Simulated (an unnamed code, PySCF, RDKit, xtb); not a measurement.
**Which structure has the formula BOF2?**

Given the formula BOF2 (odd number of electrons) and nothing else, which arrangement of the atoms is the most stable in the gas at 298.15 K, and what are its properties?

Plan: many cheap relaxations first (GFN2-xTB), then density-functional screening, relaxation at B3LYP-D3(BJ)/6-311G**, vibrations and a final energy. The numbers are computed, not measured.

## Step 1: Possible bonding patterns

All bonding patterns within simple valence rules are listed by program: one Lewis structure each, at most two rings and one unusual centre or charged pair. O–O, O–halogen and N–halogen bonds and N–N–N chains are not drawn. That gives 1 candidate.

| label | SMILES | spin |
| --- | --- | --- |
| c631 | [O]B(F)F | doublet |

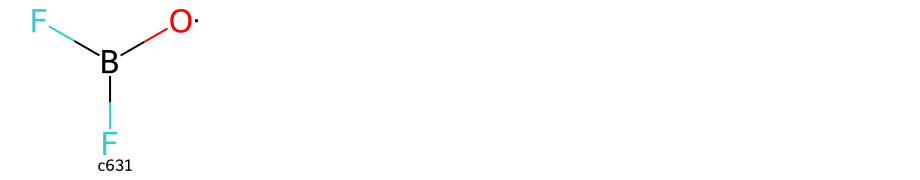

Structural formulas of the candidates.

Candidates are built by distance geometry, with a force field where one applies, in up to four conformers (letters a to d). 16 starts with atoms placed at random are added, to find patterns that the rules miss.

## Step 2: First filter: tight binding

All 17 starts are relaxed the same way. One of them, c239 (atoms placed at random), in full:

File start.xyz:

```xyz
4
c239
B     -0.565020     1.513720     0.472670
F      0.953500     0.513680    -0.225800
F      0.864860     1.510470     0.456800
O      1.154760     0.854020    -1.218150
```

The run is started by

```console
$ xtb start.xyz --gfn 2 --opt --uhf 1
```

The log of the run, cut to the lines that bear on the results:

```text
* xtb version 6.7.1
[...]
          :  # basis functions                  16          :
[...]
          :  # electrons                        23          :
[...]
          :  Hamiltonian                  GFN2-xTB          :
[...]
          :  net charge                          0          :
          :  unpaired electrons                  1          :
[...]
   *** convergence criteria satisfied after 23 iterations ***
[...]
   *** GEOMETRY OPTIMIZATION CONVERGED AFTER 60 ITERATIONS ***
[...]
   *** convergence criteria satisfied after 3 iterations ***
[...]
         ::                     SUMMARY                     ::
         :::::::::::::::::::::::::::::::::::::::::::::::::::::
         :: total energy             -14.777901293065 Eh    ::
         :: gradient norm              0.000834932176 Eh/a0 ::
         :: HOMO-LUMO gap              8.493079885672 eV    ::
         ::.................................................::
         :: SCC energy               -14.829661079751 Eh    ::
         :: -> isotropic ES            0.066263922546 Eh    ::
         :: -> anisotropic ES         -0.001009715199 Eh    ::
         :: -> anisotropic XC         -0.007563830295 Eh    ::
         :: -> dispersion             -0.001054473832 Eh    ::
         :: repulsion energy           0.051759786687 Eh    ::
         :: add. restraining           0.000000000000 Eh    ::
         :: total charge               0.000000000000 e     ::
         :::::::::::::::::::::::::::::::::::::::::::::::::::::
[...]
        12        1.0004           -0.5336686             -14.5219 (HOMO)
        13                         -0.2215537              -6.0288 (LUMO)
[...]
     #   Z          covCN         q      C6AA      α(0)
     1   5 B        2.232     0.622    23.422     9.806
     2   9 F        0.722    -0.197    11.215     3.955
     3   9 F        0.722    -0.199    11.230     3.957
     4   8 O        0.789    -0.226    18.519     5.768
[...]
     #   Z sym  total        # sym  WBO       # sym  WBO       # sym  WBO
 ---------------------------------------------------------------------------
     1   5 B    3.315 --     4 O    1.397     3 F    0.959     2 F    0.958
     2   9 F    1.221 --     1 B    0.958     4 O    0.189
     3   9 F    1.219 --     1 B    0.959     4 O    0.186
     4   8 O    1.772 --     1 B    1.397     2 F    0.189     3 F    0.186
 ---------------------------------------------------------------------------
[...]
molecular dipole:
                 x           y           z       tot (Debye)
 q only:        0.001      -0.004       0.004
   full:        0.006      -0.050       0.068       0.216
molecular quadrupole (traceless):
[...]
          | TOTAL ENERGY              -14.777901293065 Eh   |
          | GRADIENT NORM               0.000834932176 Eh/α |
          | HOMO-LUMO GAP               8.493079885672 eV   |
           -------------------------------------------------
[...]
```

## Step 3: The minima found

17 of the 17 relaxations converged; 14 ended on a minimum already found. 3 distinct structures remain:

| label | start | SMILES after | spin | energy (kcal/mol) | note |
| --- | --- | --- | --- | --- | --- |
| c736 | random and drawn | [O]B(F)F | doublet | 0.0 |  |
| c325 | random | [F].[O][B]F | doublet | 17.1 | fell apart |
| c408 | random | [F].[O][B]F | doublet | 20.2 | fell apart |

GFN2-xTB has no spin polarisation, so it can't rank spin states and is rough for open shells.

## Step 4: Single points on the low minima

A choice of the minima (the low ones first, few conformers of a pattern, up to a cap) and the lowest that fell apart get a single point at r2SCAN-D4/def2-SVP on the tight-binding geometry, and one at HF/STO-3G for comparison. The first, c736:

File input.yaml:

```yaml
crystal:
  periodic: [false, false, false]
  atoms:
    - {symbol: B, position_ang: [0.283850, 0.160633, 0.280775]}
    - {symbol: F, position_ang: [-0.694201, 0.224252, 1.189482]}
    - {symbol: F, position_ang: [0.401795, -1.027428, -0.318990]}
    - {symbol: O, position_ang: [1.044006, 1.159232, 0.008654]}
basis:
  gaussian: {orbitals: def2-SVP}
magnetization: {spin_polarized: true, initial_magnetization: 1}
hamiltonian: {xc: {name: r2SCAN}, dispersion: d4}
scf: {lower_state_search: off}
```

The run is started by

```console
$ dft run input.yaml --threads 1 --pin off --max-ram 2610MiB --events-out events.jsonl --progress --plain --runs-dir runs
```

The log of the run, cut to the lines that bear on the results:

```text
Warning: RAYON_NUM_THREADS=1 ignored (pool sized by the plan → 1); use --threads N
Functional definition: r2SCAN
  name "r2SCAN"
[...]
593 factors; their error is unknown
[...]
mean field -8149.13024902 eV, -299.4750129725 hartree, gradient 1.2e-6 eV, S^2 0.753584; 0 other end points of the search recorded, 0 dependent functions left out
reference -8149.13025646 eV, -299.4750132459 hartree; 16, 15 occupied and 40, 41 virtual orbitals, 593 factors
Total energy: -8149.14033647 eV, -299.4753836796 hartree
Checks for a lower state left out: stability, starts, cluster_reference, orbital_swaps, neighbouring_geometries, increment
```

Run time: 6 s. Hardware: 1 thread of AMD EPYC (Zen 3), shared host.

Relative energies in kcal/mol, each column from its lowest structure that stays in one piece:

| label | SMILES | spin | GFN2-xTB | HF/STO-3G | r2SCAN-D4/def2-SVP |
| --- | --- | --- | --- | --- | --- |
| c736 | [O]B(F)F | doublet | 0.0 | 0.0 | 0.0 |
| c325 | [F].[O][B]F | doublet | 17.1 | 65.5 | 70.7 |

## Step 5: Refinement at B3LYP-D3(BJ)/6-311G**

1 candidate is relaxed at B3LYP-D3(BJ)/6-311G** (chosen among the lowest in one piece). The first, c736:

File input.yaml:

```yaml
basis:
  gaussian:
    orbitals: 6-311G_st__st_.json
crystal:
  periodic: [false, false, false]
  atoms:
    - symbol: B
      position_ang: [0.283850, 0.160633, 0.280775]
    - symbol: F
      position_ang: [-0.694201, 0.224252, 1.189482]
    - symbol: F
      position_ang: [0.401795, -1.027428, -0.318990]
    - symbol: O
      position_ang: [1.044006, 1.159232, 0.008654]
relax:
  f_tol: 0.003
magnetization:
  spin_polarized: true
  initial_magnetization: 1
hamiltonian:
  xc: {name: B3LYP}
  dispersion: d3bj
```

The basis set 6-311G** is read from a file made from the Basis Set Exchange's data (not shown).

The run is started by

```console
$ dft run input.yaml --threads 1 --pin off --max-ram 2610MiB --events-out events.jsonl --progress --plain --runs-dir runs
```

The log of the run, cut to the lines that bear on the results:

```text
Warning: RAYON_NUM_THREADS=1 ignored (pool sized by the plan → 1); use --threads N
[...]
Functional definition: B3LYP
  name "B3LYP"
[...]
694 factors; integrals over basis functions are off by at most 4.2e-4 eV
[...]
mean field -8161.41028149 eV, -299.9262958421 hartree, gradient 1.2e-5 eV, S^2 0.752742; 2 other end points of the search recorded, 0 dependent functions left out
[...]
reference -8161.41043018 eV, -299.9263013065 hartree; 16, 15 occupied and 56, 57 virtual orbitals, 694 factors
relax step   1: F+E_penalty+E_count = -8161.47315139 eV  Δ(F+E_penalty+E_count) = +0.000e0 eV  max|allowed force component| = 3.424e0 eV/Å  Δτ_max = 0.0000 Å  (46 SCF iters, accepted)
[...]
relax step   6: F+E_penalty+E_count = -8161.62881078 eV  Δ(F+E_penalty+E_count) = -3.045e-5 eV  max|allowed force component| = 1.194e-2 eV/Å  Δτ_max = 0.0017 Å  (31 SCF iters, accepted)
[...]
relax step   7: F+E_penalty+E_count = -8161.62881570 eV  Δ(F+E_penalty+E_count) = -4.925e-6 eV  max|allowed force component| = 3.374e-4 eV/Å  Δτ_max = 0.0005 Å  (26 SCF iters, accepted)
694 factors; integrals over basis functions are off by at most 4.1e-4 eV
mean field -8161.56608124 eV, -299.9320213774 hartree, gradient 2.0e-5 eV, S^2 0.752695; 3 other end points of the search recorded, 0 dependent functions left out
[...]
reference -8161.56623148 eV, -299.9320268987 hartree; 16, 15 occupied and 56, 57 virtual orbitals, 694 factors
Total energy: -8161.62896594 eV, -299.9343323477 hartree
Atom 0 at     0.249988     0.117523     0.293166 Å, force     0.000226     0.000161    -0.000060 eV/Å
Atom 1 at    -0.696213     0.255797     1.205074 Å, force    -0.000088    -0.000153    -0.000010 eV/Å
Atom 2 at     0.428848    -1.026972    -0.342558 Å, force    -0.000041     0.000329     0.000147 eV/Å
Atom 3 at     1.052828     1.170341     0.004239 Å, force    -0.000097    -0.000337    -0.000077 eV/Å
Dipole moment:    -0.011024    -0.014468     0.003957 e Å
```

It took 59 s on 1 thread of AMD EPYC (Zen 3), shared host.

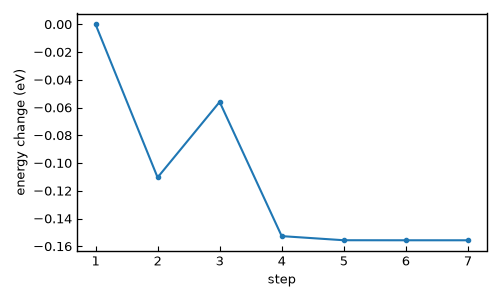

Energy along the run, all evaluated steps.

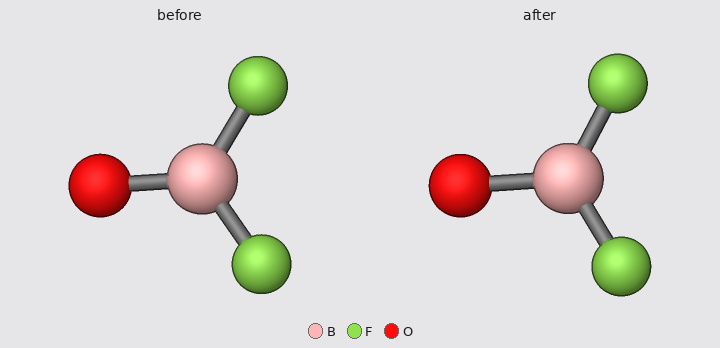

Before and after, at one scale.

After the run. Bond lengths: B1–F2 1.321 Å, B1–F3 1.321 Å, B1–O4 1.355 Å. Angles: F2–B1–F3 121.3°, F2–B1–O4 119.3°, F3–B1–O4 119.3°.

## Step 6: Ranking at B3LYP-D3(BJ)/6-311G**

| label | spin | r2SCAN-D4/def2-SVP (kcal/mol) | B3LYP-D3(BJ)/6-311G**, relaxed (kcal/mol) | time |
| --- | --- | --- | --- | --- |
| c736 | doublet | 0.0 | 0.0 | 59 s |

## Step 7: Are they minima? Harmonic frequencies

The lowest few in one piece go on as finalists. Harmonic vibrations at B3LYP-D3(BJ)/6-311G** test each finalist and give the zero-point energy and the thermal terms. The first, c736:

File input.yaml:

```yaml
crystal:
  periodic: [false, false, false]
  atoms:
    - {symbol: B, position_ang: [0.249988, 0.117523, 0.293166]}
    - {symbol: F, position_ang: [-0.696213, 0.255797, 1.205074]}
    - {symbol: F, position_ang: [0.428848, -1.026972, -0.342558]}
    - {symbol: O, position_ang: [1.052828, 1.170341, 0.004239]}
basis:
  gaussian: {orbitals: 6-311G_st__st_.json}
scf: {lower_state_search: off}
hamiltonian: {xc: {name: B3LYP}, dispersion: d3bj}
magnetization: {spin_polarized: true, initial_magnetization: 1}
phonons: {}
```

The basis set 6-311G** is read from a file made from the Basis Set Exchange's data (not shown).

The run is started by

```console
$ dft run input.yaml --threads 1 --pin off --max-ram 2610MiB --events-out events.jsonl --progress --plain --runs-dir runs
```

The log of the run, cut to the lines that bear on the results:

```text
Warning: RAYON_NUM_THREADS=1 ignored (pool sized by the plan → 1); use --threads N
[... 2 set-up lines as earlier in the session ...]
[...]
694 factors; integrals over basis functions are off by at most 2.8e-4 eV
[...]
mean field -8161.56608283 eV, -299.9320214359 hartree, gradient 8.0e-6 eV, S^2 0.752695; 0 other end points of the search recorded, 0 dependent functions left out
[...]
reference -8161.56623307 eV, -299.9320269572 hartree; 16, 15 occupied and 56, 57 virtual orbitals, 694 factors
[...]
694 factors; integrals over basis functions are off by at most 2.8e-4 eV
mean field -8161.56595502 eV, -299.9320167388 hartree, gradient 1.6e-6 eV, S^2 0.752696; 0 other end points of the search recorded, 0 dependent functions left out
[...]
reference -8161.56610525 eV, -299.9320222598 hartree; 16, 15 occupied and 56, 57 virtual orbitals, 694 factors
[...]
694 factors; integrals over basis functions are off by at most 2.8e-4 eV
[...]
694 factors; integrals over basis functions are off by at most 2.8e-4 eV
mean field -8161.56607205 eV, -299.9320210397 hartree, gradient 1.8e-6 eV, S^2 0.752695; 0 other end points of the search recorded, 0 dependent functions left out
[...]
reference -8161.56622229 eV, -299.9320265610 hartree; 16, 15 occupied and 56, 57 virtual orbitals, 694 factors
Total energy: -8161.62896754 eV, -299.9343324062 hartree
Atom 0 at     0.249988     0.117523     0.293166 Å, force     0.000221     0.000155    -0.000068 eV/Å
Atom 1 at    -0.696213     0.255797     1.205074 Å, force    -0.000093    -0.000156    -0.000002 eV/Å
Atom 2 at     0.428848    -1.026972    -0.342558 Å, force    -0.000041     0.000329     0.000149 eV/Å
Atom 3 at     1.052828     1.170341     0.004239 Å, force    -0.000086    -0.000327    -0.000079 eV/Å
Dipole moment:    -0.011023    -0.014469     0.003958 e Å
Vibrations: 373.34 456.14 660.51 872.26 1405.38 1429.70 cm⁻¹, zero-point energy 0.322193 eV
Checks for a lower state left out: stability, starts, cluster_reference, orbital_swaps, neighbouring_geometries, increment
```

Run time: 1.8 min. Hardware: 1 thread of AMD EPYC (Zen 3), shared host.

## Step 8: Thermal terms of the finalists

At 298.15 K and 1 atm, ideal gas, rigid rotor and harmonic oscillator:

| label | SMILES | spin | point group | lowest mode (cm⁻¹) | zero-point (kcal/mol) | G − E (kcal/mol) |
| --- | --- | --- | --- | --- | --- | --- |
| c736 | [O]B(F)F | doublet | C2v | 373 | 7.4 | -9.0 |

## Step 9: Last filter: a higher level

Each finalist gets a single point at CCSD(T)/def2-SVP + MP2/def2-TZVPP - MP2/def2-SVP.

c736, CCSD(T)/def2-SVP:

File input.yaml:

```yaml
crystal:
  periodic: [false, false, false]
  atoms:
    - {symbol: B, position_ang: [0.249988, 0.117523, 0.293166]}
    - {symbol: F, position_ang: [-0.696213, 0.255797, 1.205074]}
    - {symbol: F, position_ang: [0.428848, -1.026972, -0.342558]}
    - {symbol: O, position_ang: [1.052828, 1.170341, 0.004239]}
basis:
  gaussian:
    orbitals: def2-SVP
magnetization:
  spin_polarized: true
  initial_magnetization: 1
correlation:
  method: ccsd_t
  frozen_orbitals: {F: 1, O: 1, B: 1}
scf:
  omitted_lower_state_checks: [cluster_reference]
```

The run is started by

```console
$ dft run input.yaml --threads 1 --pin off --max-ram 2610MiB --events-out events.jsonl --progress --plain --runs-dir runs
```

The log of the run, cut to the lines that bear on the results:

```text
Warning: RAYON_NUM_THREADS=1 ignored (pool sized by the plan → 1); use --threads N
Functional definition: HF
  name "HF"
[...]
524 factors; integrals over basis functions are off by at most 7.8e-4 eV
[...]
mean field -8117.57238957 eV, -298.3152830284 hartree, gradient 9.5e-6 eV, S^2 0.755715; 5 other end points of the search recorded, 0 dependent functions left out
4 core orbitals not correlated: weight in the atoms' cores, before any rotation towards them, 1.000 or more for the frozen orbitals, at most 0.000 for the correlated occupied ones
reference -8117.57238957 eV, -298.3152830284 hartree; 12, 11 occupied and 40, 41 virtual orbitals, 524 factors
second order -15.78299947 eV of doubles, -0.00000000 eV of singles
cycle   1  -15.86783372 eV  change   -8.5e-2 eV  update   8.7e-2
[...]
cycle  11  -16.26627692 eV  change   -6.3e-7 eV  update   1.9e-5
perturbative correction -0.28493340 eV, -0.0104711094 hartree
Total energy: -8134.12359989 eV, -298.9235287890 hartree
Checks for a lower state left out: cluster_reference
```

Wall time 16 s (1 thread of AMD EPYC (Zen 3), shared host).

## Step 10: c736 at MP2/def2-TZVPP

input.yaml, as its differences from that of step 9:

```diff
@@ -9,3 +9,6 @@
   gaussian:
-    orbitals: def2-SVP
+    orbitals: def2-TZVPP
+correlation:
+  method: mp2
+  frozen_orbitals: {F: 1, O: 1, B: 1}
 magnetization:
@@ -13,6 +16 @@
   initial_magnetization: 1
-correlation:
-  method: ccsd_t
-  frozen_orbitals: {F: 1, O: 1, B: 1}
-scf:
-  omitted_lower_state_checks: [cluster_reference]
```

The run is started by

```console
$ dft run input.yaml --threads 1 --pin off --max-ram 2610MiB --events-out events.jsonl --progress --plain --runs-dir runs
```

The log of the run:

```text
Warning: RAYON_NUM_THREADS=1 ignored (pool sized by the plan → 1); use --threads N
[... 2 set-up lines as earlier in the session ...]
  exchange = exact_x
  correlation = 0
826 factors; integrals over basis functions are off by at most 7.2e-4 eV
mean field evaluation 1: about -8125.4320 eV, gradient 2.4e1 eV
mean field evaluation 2: about -8125.4348 eV, gradient 2.4e1 eV
mean field evaluation 4: about -8127.7172 eV, gradient 2.6e0 eV
mean field evaluation 8: about -8127.7698 eV, gradient 1.6e-1 eV
mean field evaluation 16: about -8127.2996 eV, gradient 6.8e0 eV
mean field evaluation 32: about -8127.0918 eV, gradient 1.2e0 eV
mean field -8127.77013542 eV, -298.6900432762 hartree, gradient 2.4e-6 eV, S^2 0.757227; 5 other end points of the search recorded, 0 dependent functions left out
4 core orbitals not correlated: weight in the atoms' cores, before any rotation towards them, 1.000 or more for the frozen orbitals, at most 0.000 for the correlated occupied ones
reference -8127.77013542 eV, -298.6900432762 hartree; 12, 11 occupied and 108, 109 virtual orbitals, 826 factors
second order -20.82077939 eV of doubles, -0.00000000 eV of singles
Total energy: -8148.59091481 eV, -299.4551928058 hartree
```

Run time: 17 s. Hardware: 1 thread of AMD EPYC (Zen 3), shared host.

## Step 11: Free energies and the winner

Energies in kcal/mol from c736; G adds the thermal terms to the CCSD(T)/def2-SVP + MP2/def2-TZVPP - MP2/def2-SVP energy. The columns left of the relaxed level are at the tight-binding geometries.

| label | SMILES | spin | GFN2-xTB | HF/STO-3G | r2SCAN-D4/def2-SVP | B3LYP-D3(BJ)/6-311G** | HF/def2-SVP | MP2/def2-SVP | CCSD(T)/def2-SVP + MP2/def2-TZVPP - MP2/def2-SVP | G | share at equilibrium | T1 |
| --- | --- | --- | --- | --- | --- | --- | --- | --- | --- | --- | --- | --- |
| c736 | [O]B(F)F | doublet | 0.0 | 0.0 | 0.0 | 0.0 | 0.0 | 0.0 | 0.0 | 0.0 | 100.0 % | 0.015 |

Lowest found: c736, `[O]B(F)F`, a doublet of point group C2v. Bond lengths: B1–F2 1.321 Å, B1–F3 1.321 Å, B1–O4 1.355 Å. Angles: F2–B1–F3 121.3°, F2–B1–O4 119.3°, F3–B1–O4 119.3°.

```xyz
4

B     0.2500    0.1175    0.2932
F    -0.6962    0.2558    1.2051
F     0.4288   -1.0270   -0.3426
O     1.0528    1.1703    0.0042
```

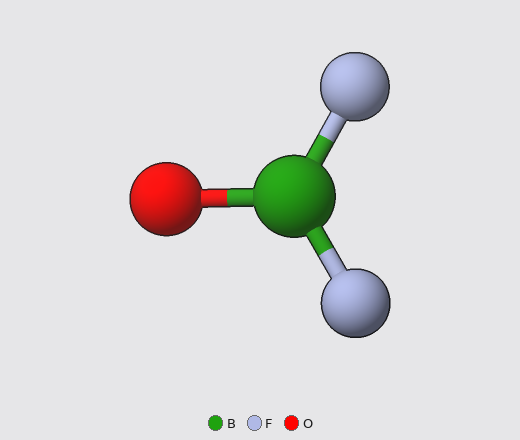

The lowest structure found, seen from a chosen angle (boron green, fluorine light blue, oxygen red).

## Step 12: Density, orbitals and dipole (PBE0/def2-TZVPD)

input.yaml, as its differences from that of step 10:

```diff
@@ -9,6 +9,8 @@
   gaussian:
-    orbitals: def2-TZVPP
-correlation:
-  method: mp2
-  frozen_orbitals: {F: 1, O: 1, B: 1}
+    orbitals: def2-TZVPD
+output:
+  forces: true
+  orbitals: {seedname: orbitals}
+hamiltonian:
+  xc: {name: PBE0}
 magnetization:
```

The run is started by

```console
$ dft run input.yaml --threads 1 --pin off --max-ram 2610MiB --events-out events.jsonl --progress --plain --runs-dir runs
```

The log of the run, cut to the lines that bear on the results:

```text
Warning: RAYON_NUM_THREADS=1 ignored (pool sized by the plan → 1); use --threads N
Functional definition: PBE0
  name "PBE0"
[...]
743 factors; their error is unknown
[...]
mean field -8154.64920444 eV, -299.6778308433 hartree, gradient 5.6e-6 eV, S^2 0.753425; 2 other end points of the search recorded, 0 dependent functions left out
[...]
reference -8154.64924673 eV, -299.6778323974 hartree; 16, 15 occupied and 141, 142 virtual orbitals, 743 factors
Total energy: -8154.64924673 eV, -299.6778323974 hartree
Atom 0 at     0.249988     0.117523     0.293166 Å, force    -0.224979    -0.295138     0.080991 eV/Å
Atom 1 at    -0.696213     0.255797     1.205074 Å, force     0.211373    -0.032411    -0.204365 eV/Å
Atom 2 at     0.428848    -1.026972    -0.342558 Å, force    -0.041115     0.256004     0.143178 eV/Å
Atom 3 at     1.052828     1.170341     0.004239 Å, force     0.054722     0.071545    -0.019804 eV/Å
Dipole moment:    -0.006282    -0.008251     0.002251 e Å
```

It took 38 s on 1 thread of AMD EPYC (Zen 3), shared host; peak memory 0.4 GiB.

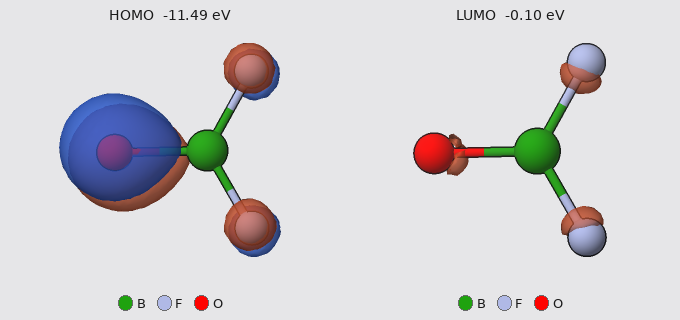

Frontier orbitals of this run (spin up), surfaces at ±0.2 Å^-3/2.

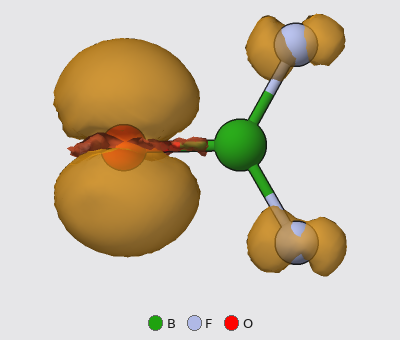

Spin density, surfaces at ±0.03 e/Å³.

[end of part 1 of 2]
